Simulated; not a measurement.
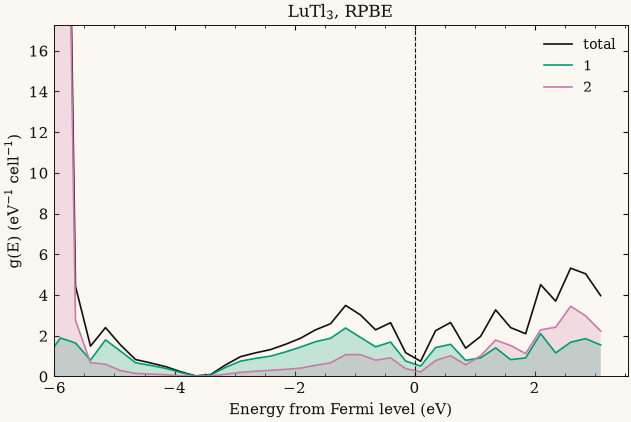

Density of states. Energies are counted from the Fermi level. The partial curves are projected on Löwdin-orthogonalised atomic shells.

Structure: LuTl3 (defect cell), 4 atoms in the cell.

Computed with an electronic-structure code: DFT with RPBE, PAW plane waves, no spin polarisation, 4×4×4 k mesh, 420 eV cutoff, Fermi-Dirac smearing of 0.1 eV.

Assign each number in the legend. The candidates: Lu, Tl.

1 is Tl; 2 is Lu.

Metal or insulator, and how many states lie at the Fermi level?

It is a metal. The density of states at the Fermi level isn't well fixed here: it changes fast, and within 0.3 eV it runs from 0.75 to 2.1 per eV and cell.

The atoms aren't at rest in this cell (largest force 2.2 eV/Å), so the relaxed material can differ. Spin-orbit coupling is left out, which matters for Tl and Lu.

Time and hardware: the run behind this (4 atoms in its input) took 42 s of wall time on 2 threads (processor not recorded). The program was a development build.
